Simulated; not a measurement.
# Run report: C$_{3}$H$_{3}$CuN$_{4}$ (charge −1), geometry relaxation (part 2 of 2)

Continued. System: C$_{3}$H$_{3}$CuN$_{4}$, charge −1, multiplicity 2. Method: UKS r2SCAN-D4/def2-SVPD. The geometry: GFN2-xTB (ALPB water) start.

Geometry of the input (Å):
```
Cu -0.0009  0.7343  0.0120
C  1.8474  0.4275  -0.0181
N  2.9964  0.2948  -0.0399
C  0.0007  2.6004  -0.0033
N  0.0026  3.7530  -0.0159
C  -1.8492  0.4278  0.0529
N  -2.9978  0.2938  0.0784
N  -0.0001  -1.8756  -0.0100
H  0.7824  -2.2304  0.5252
H  0.0823  -2.1985  -0.9653
H  -0.8639  -2.2271  0.3840
```

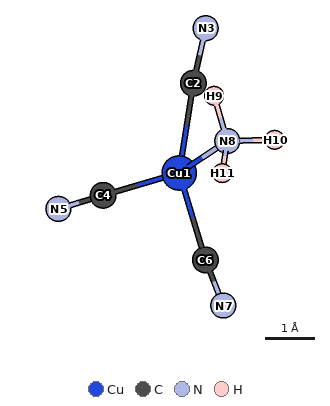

Figure 1. The geometry at step 10 of the log (ball-and-stick view, seen at a tilt; atoms are numbered from 1 in the order of the input).

## Trajectory as extended XYZ, continued
```
11
Properties=species:S:1:pos:R:3:forces:R:3 step=4 energy=-53744.02456
Cu   -0.0021    0.5518    0.0192   -0.0009  -0.0689  -0.0020
C     1.9668    0.3248   -0.0245    0.0695   0.0562  -0.0079
N     3.1231    0.1287   -0.0472   -0.1970  -0.0468   0.0077
C     0.0027    2.5233   -0.0075   -0.0023   0.1401   0.0046
N     0.0055    3.6955   -0.0264   -0.0010  -0.1900   0.0021
C    -1.9694    0.3271    0.0543   -0.1022   0.0951  -0.0031
N    -3.1255    0.1296    0.0797    0.2061  -0.0548  -0.0019
N    -0.0061   -1.6705    0.0114    0.0163   0.0884   0.0107
H     0.7960   -2.0251    0.5277   -0.0099  -0.0105  -0.0169
H     0.0907   -1.9453   -0.9632    0.0008  -0.0176   0.0203
H    -0.8816   -2.0398    0.3766    0.0206   0.0087  -0.0135
11
Properties=species:S:1:pos:R:3:forces:R:3 step=5 energy=-53744.03252
Cu   -0.0050    0.5528    0.0186    0.0045   0.0150  -0.0121
C     1.9585    0.3216   -0.0281    0.0467   0.0440  -0.0060
N     3.1063    0.0844   -0.0502   -0.0957  -0.0397   0.0053
C     0.0006    2.5242   -0.0044    0.0027  -0.0209   0.0097
N     0.0037    3.6949   -0.0213   -0.0012   0.0022  -0.0011
C    -1.9688    0.3331    0.0501   -0.0425   0.0327  -0.0027
N    -3.1168    0.0971    0.0747    0.0957  -0.0387   0.0005
N     0.0001   -1.6497    0.0128   -0.0103   0.0217   0.0004
H     0.8022   -2.0073    0.5269    0.0026  -0.0034   0.0064
H     0.0943   -1.9344   -0.9590   -0.0006  -0.0037  -0.0044
H    -0.8752   -2.0166    0.3799   -0.0020  -0.0092   0.0040
11
Properties=species:S:1:pos:R:3:forces:R:3 step=6 energy=-53744.03825
Cu   -0.0025    0.5742    0.0118   -0.0068   0.0517  -0.0005
C     1.9520    0.3240   -0.0373    0.3125  -0.0849  -0.0167
N     3.0827    0.0078   -0.0562   -0.2882   0.0640   0.0092
C     0.0034    2.5456    0.0010   -0.0046  -0.1108   0.0089
N     0.0053    3.7155   -0.0095    0.0009   0.1058  -0.0014
C    -1.9565    0.3287    0.0409   -0.3412  -0.0528  -0.0040
N    -3.0868    0.0112    0.0670    0.2982   0.0605  -0.0028
N    -0.0064   -1.6217    0.0174    0.0332  -0.0550  -0.0047
H     0.7978   -1.9748    0.5316    0.0121  -0.0043   0.0098
H     0.0895   -1.9153   -0.9520    0.0005   0.0104  -0.0077
H    -0.8786   -1.9953    0.3854   -0.0166   0.0153   0.0100
11
Properties=species:S:1:pos:R:3:forces:R:3 step=7 energy=-53744.04842
Cu   -0.0044    0.6048   -0.0515   -0.0141  -0.1729  -0.0995
C     1.9548    0.3133   -0.2234   -0.0392  -0.0140   0.0408
N     3.0586   -0.0821   -0.2062   -0.0719   0.0381  -0.0365
C     0.0015    2.5484    0.1198    0.0098   0.2217   0.0462
N     0.0049    3.7184    0.1904   -0.0019  -0.1478   0.0030
C    -1.9734    0.3283   -0.1581    0.1061  -0.0616   0.0459
N    -3.0743   -0.0707   -0.0983    0.0527   0.0438  -0.0403
N     0.0065   -1.5927    0.1207   -0.0588   0.2192   0.0972
H     0.8207   -1.9315    0.6253    0.0524  -0.0191   0.0197
H     0.0691   -1.9069   -0.8415    0.0104  -0.0648  -0.0950
H    -0.8640   -1.9293    0.5227   -0.0455  -0.0425   0.0185
11
Properties=species:S:1:pos:R:3:forces:R:3 step=8 energy=-53744.06033
Cu    0.0010    0.6078   -0.1257   -0.0433  -0.0926   0.0139
C     1.9578    0.3183   -0.3726   -0.0053  -0.1570   0.0397
N     3.0456   -0.1241   -0.3761   -0.2167   0.1403  -0.0382
C     0.0073    2.5318    0.2265   -0.0099   0.7381   0.0536
N     0.0108    3.6990    0.3845    0.0004  -0.7882  -0.0635
C    -1.9658    0.3109   -0.3229    0.1179  -0.0615   0.0564
N    -3.0515   -0.1313   -0.2703    0.1247   0.0907  -0.0573
N    -0.0032   -1.5572    0.2161   -0.0227   0.2516   0.0228
H     0.8243   -1.8630    0.7207    0.0250  -0.0351   0.0061
H     0.0403   -1.9181   -0.7320    0.0066  -0.0859  -0.0229
H    -0.8666   -1.8741    0.6517    0.0232  -0.0004  -0.0107
11
Properties=species:S:1:pos:R:3:forces:R:3 step=9 energy=-53744.07303
Cu   -0.0001    0.5916   -0.1121   -0.0443   0.1146  -0.1157
C     1.9333    0.3133   -0.4456    0.4375  -0.2917   0.0286
N     3.0222   -0.1271   -0.5298   -0.5525   0.2715   0.0111
C     0.0030    2.5180    0.2935    0.0018   0.9050   0.1346
N     0.0060    3.6826    0.4879   -0.0021  -1.0948  -0.1433
C    -1.9456    0.3155   -0.4065   -0.2447  -0.2047   0.0942
N    -3.0400   -0.1143   -0.4302    0.3986   0.1954  -0.0417
N     0.0029   -1.5439    0.2768   -0.0542   0.0683  -0.0544
H     0.8370   -1.8309    0.7860   -0.0478  -0.0212  -0.0282
H     0.0363   -1.9557   -0.6564    0.0026   0.0414   0.1608
H    -0.8550   -1.8491    0.7364    0.1051   0.0163  -0.0460
11
Properties=species:S:1:pos:R:3:forces:R:3 step=10 energy=-53744.08746
Cu   -0.0027    0.5848   -0.1543   -0.0193   0.0942   0.0111
C     1.9241    0.2984   -0.4875    0.3826  -0.1469  -0.0332
N     3.0236   -0.1069   -0.5903   -0.4640   0.1864   0.0270
C     0.0000    2.4967    0.3135    0.0128   0.7395   0.1288
N     0.0039    3.6486    0.5657   -0.0047  -0.9185  -0.1676
C    -1.9412    0.3088   -0.4448   -0.2884  -0.1519   0.0257
N    -3.0479   -0.0858   -0.4922    0.4132   0.1630  -0.0140
N     0.0094   -1.5295    0.3066   -0.0889  -0.0784  -0.0917
H     0.8381   -1.8182    0.8237   -0.0338   0.0221  -0.0221
H     0.0413   -1.9721   -0.6139   -0.0067   0.0671   0.1860
H    -0.8485   -1.8247    0.7735    0.0972   0.0233  -0.0500
11
Properties=species:S:1:pos:R:3:forces:R:3 step=11 energy=-53744.09920
Cu    0.0026    0.5631   -0.1598   -0.0038   0.0594  -0.0356
C     1.9157    0.3216   -0.5544    0.4614  -0.2119  -0.0663
N     3.0305   -0.0093   -0.7342   -0.5212   0.1616   0.0804
C     0.0106    2.4529    0.3482   -0.0045   0.5327   0.1767
N     0.0164    3.5867    0.6619   -0.0024  -0.5994  -0.1575
C    -1.9190    0.3083   -0.4916   -0.5888  -0.1661  -0.0764
N    -3.0390   -0.0305   -0.6237    0.6046   0.1739   0.0681
N    -0.0067   -1.5369    0.3635    0.0388  -0.0776  -0.0832
H     0.8142   -1.8142    0.8980   -0.0062   0.0149   0.0094
H     0.0383   -2.0126   -0.5383   -0.0160   0.0668   0.1047
H    -0.8638   -1.8292    0.8305    0.0381   0.0457  -0.0205
11
Properties=species:S:1:pos:R:3:forces:R:3 step=12 energy=-53744.10677
Cu   -0.0089    0.5691   -0.1967    0.0235  -0.0161  -0.0219
C     1.8946    0.3001   -0.6192    0.1803  -0.0280  -0.0187
N     3.0021   -0.0389   -0.8112   -0.2327   0.0596   0.0337
C     0.0051    2.4299    0.3964    0.0112   0.5586   0.1818
N     0.0146    3.5459    0.7693   -0.0071  -0.6187  -0.1926
C    -1.9245    0.3157   -0.5658   -0.2391  -0.1145  -0.0066
N    -3.0375   -0.0258   -0.7224    0.3084   0.0990   0.0345
N     0.0121   -1.5159    0.4010   -0.0691  -0.0227  -0.0557
H     0.8380   -1.7699    0.9390   -0.0089   0.0311  -0.0065
H     0.0444   -2.0264   -0.4807   -0.0031   0.0393   0.0680
H    -0.8401   -1.7839    0.8903    0.0367   0.0124  -0.0159
11
Properties=species:S:1:pos:R:3:forces:R:3 step=13 energy=-53744.11168
Cu   -0.0050    0.5618   -0.2528   -0.0004   0.0010   0.0542
C     1.8920    0.3030   -0.6696   -0.0478   0.0153  -0.0089
N     2.9973   -0.0371   -0.8577    0.0431  -0.0122  -0.0090
C     0.0096    2.3905    0.4202   -0.0115  -0.0248  -0.0395
N     0.0152    3.4768    0.8566    0.0042   0.0377   0.0249
C    -1.9141    0.3050   -0.6127    0.0519   0.0297  -0.0095
N    -3.0257   -0.0323   -0.7646   -0.0448  -0.0161  -0.0081
N     0.0046   -1.4872    0.4197    0.0129  -0.0414  -0.0045
H     0.8330   -1.7070    0.9685   -0.0079   0.0086  -0.0050
H     0.0368   -2.0412   -0.4330    0.0011  -0.0096   0.0036
H    -0.8437   -1.7322    0.9254   -0.0008   0.0119   0.0019
11
Properties=species:S:1:pos:R:3:forces:R:3 step=14 energy=-53744.11233
Cu   -0.0043    0.5594   -0.2390   -0.0005   0.0133  -0.0029
C     1.8890    0.3051   -0.6734   -0.0177   0.0036   0.0146
N     2.9938   -0.0303   -0.8730    0.0267  -0.0077  -0.0115
C     0.0070    2.3921    0.4238   -0.0019  -0.0098  -0.0100
N     0.0120    3.4800    0.8572    0.0019   0.0072   0.0074
C    -1.9102    0.3106   -0.6162    0.0212   0.0011   0.0137
N    -3.0218   -0.0217   -0.7803   -0.0277  -0.0077  -0.0103
N     0.0060   -1.4947    0.4236    0.0018  -0.0118  -0.0063
H     0.8344   -1.7134    0.9725   -0.0035   0.0043  -0.0002
H     0.0361   -2.0524   -0.4269   -0.0011   0.0047   0.0038
H    -0.8421   -1.7348    0.9317    0.0009   0.0028   0.0018
11
Properties=species:S:1:pos:R:3:forces:R:3 step=15 energy=-53744.11242
Cu   -0.0042    0.5608   -0.2373    0.0011   0.0004  -0.0015
C     1.8896    0.3047   -0.6720    0.0109  -0.0027   0.0019
N     2.9935   -0.0312   -0.8777   -0.0095   0.0028  -0.0007
C     0.0072    2.3933    0.4250   -0.0017   0.0055  -0.0026
N     0.0129    3.4808    0.8598    0.0013  -0.0053   0.0012
C    -1.9102    0.3090   -0.6149   -0.0132  -0.0034   0.0003
N    -3.0208   -0.0248   -0.7853    0.0110   0.0030  -0.0002
N     0.0055   -1.4943    0.4237    0.0019  -0.0066   0.0002
H     0.8342   -1.7126    0.9722   -0.0005   0.0017   0.0002
H     0.0345   -2.0525   -0.4264   -0.0013   0.0035   0.0009
H    -0.8422   -1.7332    0.9330    0.0000   0.0011   0.0002
```

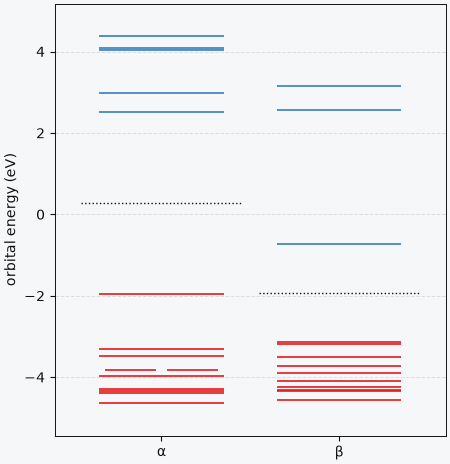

Figure 2. Orbital energies near the frontier for α and β spins; the dotted line parts filled from empty levels, and levels within 0.02 eV of each other stand side by side. α: highest filled −1.96 eV, lowest empty 2.50 eV, 4.46 eV apart; β: highest filled −3.14 eV, lowest empty −0.74 eV, 2.40 eV apart.

## Results in brief

```csv
quantity,value
outcome,converged
total energy,−53744.1125 eV
mean-field energy,−53744.0282 eV
dispersion energy,−0.0843 eV
⟨S²⟩,0.754
HOMO (either spin),−1.96 eV
LUMO (either spin),−0.74 eV
largest force (length of the vector) at the end,0.014 eV/Å
hardware,"4 threads of Arm Neoverse V2, 23 GiB of memory available, shared host"
wall time,2.1 min (CPU time 8.2 min)
peak memory,0.33 GiB
```
